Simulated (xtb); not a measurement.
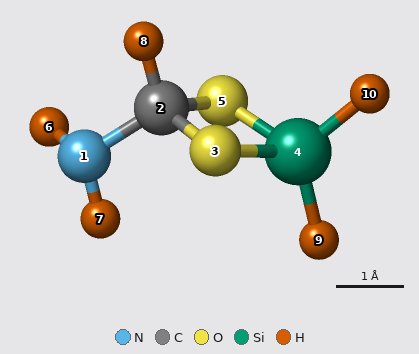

The structure as given in the input (ball-and-stick view, seen at a tilt; atoms are numbered from 1 in the order of the input). Bond lengths as drawn: C–H 1.10 Å, C–N 1.41 Å, C–O 1.40 to 1.43 Å, H–N 1.01 Å, H–Si 1.45 Å and O–Si 1.66 to 1.67 Å.

## CH$_{5}$NO$_{2}$Si: energy and gradient calculation

The run: energy and gradient calculation of CH$_{5}$NO$_{2}$Si. Method and program: GFN2-xTB (xtb 6.7.1).

The geometry was optimised with GFN2-xTB.

### The input (geom.xyz)
```
10

N     -0.708130     0.918750     1.255180
C      0.349490     0.488460     0.435820
O      0.606970    -0.875070     0.582170
Si     0.326730    -1.107160    -1.043730
O      0.074320     0.528590    -0.966680
H     -0.933510     1.887620     1.070000
H     -1.525910     0.340540     1.096640
H      1.243200     1.085870     0.646320
H     -0.884350    -1.863570    -1.307410
H      1.534280    -1.455220    -1.765220
```

Machine: 1 thread of AMD EPYC (Zen 5), 176 GiB of memory available, shared host.

Launched with:
```bash
xtb geom.xyz --grad -u 0 --json --parallel 1 | tee out.txt
```

### The program's output
```
* xtb version 6.7.1
   ID    Z sym.   atoms
    1    7 N      1
    2    6 C      2
    3    8 O      3, 5
    4   14 Si     4
    5    1 H      6-10

           -------------------------------------------------
          |                Calculation Setup                |
           -------------------------------------------------

          program call               : xtb geom.xyz --grad -u 0 --json --parallel 1
          coordinate file            : geom.xyz
          omp threads                :                     1

           -------------------------------------------------
          |                 G F N 2 - x T B                 |
           -------------------------------------------------

      * Hamiltonian:
        H0-scaling (s, p, d)           1.850000    2.230000    2.230000
        zeta-weighting                 0.500000
      * Dispersion:
        s8                             2.700000
        a1                             0.520000
        a2                             5.000000
        s9                             5.000000
      * Repulsion:
        kExp                           1.500000    1.000000
        rExp                           1.000000
      * Coulomb:
        alpha                          2.000000
        third order                    shell-resolved
        anisotropic                    true
        a3                             3.000000
        a5                             4.000000
        cn-shift                       1.200000
        cn-exp                         4.000000
        max-rad                        5.000000

          ...................................................
          :                      SETUP                      :
          :.................................................:
          :  # basis functions                  31          :
          :  # atomic orbitals                  30          :
          :  # shells                           16          :
          :  # electrons                        30          :
          :  max. iterations                   250          :
          :  Hamiltonian                  GFN2-xTB          :
          :  restarted?                      false          :
          :  GBSA solvation                  false          :
          :  PC potential                    false          :
          :  electronic temp.          300.0000000     K    :
          :  accuracy                    1.0000000          :
          :  -> integral cutoff          0.2500000E+02      :
          :  -> integral neglect         0.1000000E-07      :
          :  -> SCF convergence          0.1000000E-05 Eh   :
          :  -> wf. convergence          0.1000000E-03 e    :
          :  Broyden damping             0.4000000          :
          :  net charge                          0          :
          :  unpaired electrons                  0          :
          ...................................................

 iter      E             dE          RMSdq      gap      omega  full diag
   1    -17.5587558 -0.175588E+02  0.945E+00    5.23       0.0  T
   2    -17.6682365 -0.109481E+00  0.454E+00    4.55       1.0  T
   3    -17.6694546 -0.121815E-02  0.293E+00    5.56       1.0  T
   4    -17.6742324 -0.477774E-02  0.926E-01    5.01       1.0  T
   5    -17.6738289  0.403411E-03  0.658E-01    5.23       1.0  T
   6    -17.6756480 -0.181904E-02  0.129E-01    5.04       1.0  T
   7    -17.6756399  0.808411E-05  0.497E-02    5.05       1.0  T
   8    -17.6756515 -0.115901E-04  0.123E-02    5.04       2.6  T
   9    -17.6756515 -0.265497E-07  0.738E-03    5.03       4.3  T
  10    -17.6756516 -0.869673E-07  0.365E-03    5.04       8.7  T
  11    -17.6756517 -0.696069E-07  0.627E-04    5.04      50.4  T
  12    -17.6756517 -0.129522E-08  0.112E-04    5.04     282.9  T

   *** convergence criteria satisfied after 12 iterations ***

         #    Occupation            Energy/Eh            Energy/eV
      -------------------------------------------------------------
         1        2.0000           -0.8099322             -22.0394
       ...           ...                  ...                  ...
         9        2.0000           -0.5114269             -13.9166
        10        2.0000           -0.4822255             -13.1220
        11        2.0000           -0.4716227             -12.8335
        12        2.0000           -0.4673546             -12.7174
        13        2.0000           -0.4564151             -12.4197
        14        2.0000           -0.4276993             -11.6383
        15        2.0000           -0.4052812             -11.0283 (HOMO)
        16                         -0.2201957              -5.9918 (LUMO)
        17                         -0.1884395              -5.1277
        18                         -0.0911057              -2.4791
        19                         -0.0579381              -1.5766
        20                         -0.0174390              -0.4745
       ...                                ...                  ...
        30                          0.7452911              20.2804
      -------------------------------------------------------------
                  HL-Gap            0.1850856 Eh            5.0364 eV
             Fermi-level           -0.3127384 Eh           -8.5100 eV

 SCC (total)                   0 d,  0 h,  0 min,  0.004 sec
 SCC setup                      ...        0 min,  0.000 sec (  1.733%)
 Dispersion                     ...        0 min,  0.000 sec (  1.039%)
 classical contributions        ...        0 min,  0.000 sec (  0.362%)
 integral evaluation            ...        0 min,  0.001 sec ( 14.131%)
 iterations                     ...        0 min,  0.002 sec ( 54.515%)
 molecular gradient             ...        0 min,  0.001 sec ( 26.284%)
 printout                       ...        0 min,  0.000 sec (  1.425%)

         :::::::::::::::::::::::::::::::::::::::::::::::::::::
         ::                     SUMMARY                     ::
         :::::::::::::::::::::::::::::::::::::::::::::::::::::
         :: total energy             -17.550795038885 Eh    ::
         :: gradient norm              0.000853341989 Eh/a0 ::
         :: HOMO-LUMO gap              5.036434309858 eV    ::
         ::.................................................::
         :: SCC energy               -17.675650136526 Eh    ::
         :: -> isotropic ES            0.084122518252 Eh    ::
         :: -> anisotropic ES         -0.006747883204 Eh    ::
         :: -> anisotropic XC         -0.002419988395 Eh    ::
         :: -> dispersion             -0.005560444082 Eh    ::
         :: repulsion energy           0.124855097641 Eh    ::
         :: add. restraining           0.000000000000 Eh    ::
         :: total charge              -0.000000000000 e     ::
         :::::::::::::::::::::::::::::::::::::::::::::::::::::

           -------------------------------------------------
          |                Property Printout                |
           -------------------------------------------------

    * Orbital Energies and Occupations

         #    Occupation            Energy/Eh            Energy/eV
      -------------------------------------------------------------
         1        2.0000           -0.8099322             -22.0394
       ...           ...                  ...                  ...
         3        2.0000           -0.6769671             -18.4212
         4        2.0000           -0.6309867             -17.1700
         5        2.0000           -0.6040868             -16.4380
         6        2.0000           -0.5833159             -15.8728
         7        2.0000           -0.5746718             -15.6376
         8        2.0000           -0.5536276             -15.0650
         9        2.0000           -0.5114269             -13.9166
        10        2.0000           -0.4822255             -13.1220
        11        2.0000           -0.4716227             -12.8335
        12        2.0000           -0.4673546             -12.7174
        13        2.0000           -0.4564151             -12.4197
        14        2.0000           -0.4276993             -11.6383
        15        2.0000           -0.4052812             -11.0283 (HOMO)
        16                         -0.2201957              -5.9918 (LUMO)
        17                         -0.1884395              -5.1277
        18                         -0.0911057              -2.4791
        19                         -0.0579381              -1.5766
        20                         -0.0174390              -0.4745
        21                          0.0448416               1.2202
        22                          0.0813398               2.2134
        23                          0.1260370               3.4296
        24                          0.1487179               4.0468
        25                          0.2077079               5.6520
        26                          0.2522490               6.8640
       ...                                ...                  ...
        30                          0.7452911              20.2804
      -------------------------------------------------------------
                  HL-Gap            0.1850856 Eh            5.0364 eV
             Fermi-level           -0.3127384 Eh           -8.5100 eV

     #   Z          covCN         q      C6AA      α(0)
     1   7 N        2.630    -0.352    29.084     8.009
     2   6 C        4.265     0.326    15.703     5.628
     3   8 O        1.622    -0.423    21.310     6.231
     4  14 Si       4.113     0.634    93.475    18.487
     5   8 O        1.618    -0.452    21.899     6.316
     6   1 H        0.860     0.173     1.252     1.753
     7   1 H        0.860     0.174     1.250     1.751
     8   1 H        0.924     0.016     2.798     2.616
     9   1 H        0.921    -0.051     4.111     3.171
    10   1 H        0.922    -0.046     4.005     3.130

 Mol. C6AA /au·bohr⁶  :       1287.014409
 Mol. C8AA /au·bohr⁸  :      38142.911174
 Mol. α(0) /au        :         57.092281

Wiberg/Mayer (AO) data.
largest (>0.10) Wiberg bond orders for each atom

 ---------------------------------------------------------------------------
     #   Z sym  total        # sym  WBO       # sym  WBO       # sym  WBO
 ---------------------------------------------------------------------------
     1   7 N    3.062 --     2 C    1.065     7 H    0.953     6 H    0.951
     2   6 C    3.932 --     1 N    1.065     3 O    0.999     8 H    0.956
                             5 O    0.940
     3   8 O    2.160 --     2 C    0.999     4 Si   0.997
     4  14 Si   3.805 --     5 O    1.034     3 O    0.997    10 H    0.884
                             9 H    0.882
     5   8 O    2.151 --     4 Si   1.034     2 C    0.940
     6   1 H    0.970 --     1 N    0.951
     7   1 H    0.970 --     1 N    0.953
     8   1 H    1.000 --     2 C    0.956
     9   1 H    0.997 --     4 Si   0.882
    10   1 H    0.998 --     4 Si   0.884
 ---------------------------------------------------------------------------

Topologies differ in total number of bonds
Writing topology from bond orders to xtbtopo.mol

molecular dipole:
                 x           y           z       tot (Debye)
 q only:       -0.289      -0.321      -0.448
   full:       -0.352      -0.008      -0.502       1.557
molecular quadrupole (traceless):
                xx          xy          yy          xz          yz          zz
 q only:        0.182      -0.495       1.717      -1.900       5.495      -1.899
  q+dip:        4.720       0.565       1.107      -2.001       3.738      -5.827
   full:        2.384      -0.073       2.348      -1.539       4.450      -4.732

           -------------------------------------------------
          | TOTAL ENERGY              -17.550795038885 Eh   |
          | GRADIENT NORM               0.000853341989 Eh/α |
          | HOMO-LUMO GAP               5.036434309858 eV   |
           -------------------------------------------------

------------------------------------------------------------------------
------------------------------------------------------------------------
 total:
 *  cpu-time:     0 d,  0 h,  0 min,  0.010 sec
 * ratio c/w:     0.999 speedup
 SCF:
 *  cpu-time:     0 d,  0 h,  0 min,  0.004 sec
 * ratio c/w:     0.998 speedup
```

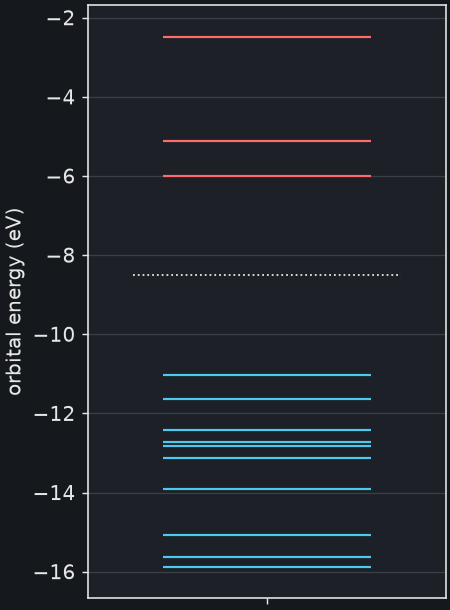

Orbital energies near the frontier; the dotted line parts filled from empty levels, and levels within 0.02 eV of each other stand side by side. Highest filled −11.03 eV, lowest empty −5.99 eV, 5.04 eV apart.

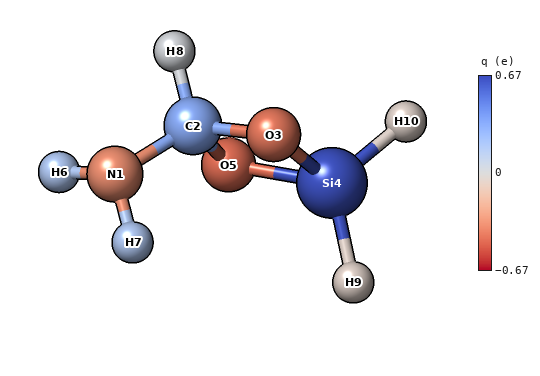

Mulliken charges, as the colour of each atom (ball-and-stick view, seen at a tilt; atoms are numbered from 1 in the order of the input). By element: N −0.35, C +0.33, O −0.45 to −0.42, Si +0.63 and H −0.05 to +0.17 e.

### Key numbers

| quantity | value |
| --- | --- |
| outcome | converged |
| electrons treated | 30 |
| total energy | −17.550795 hartree |
| dispersion energy | −0.005560 hartree |
| basis functions | 31 |
| largest force | 0.028 eV/Å |
| HOMO | −11.03 eV |
| LUMO | −5.99 eV |
| dipole moment | 1.56 D |
| peak memory | 0.076 GiB |
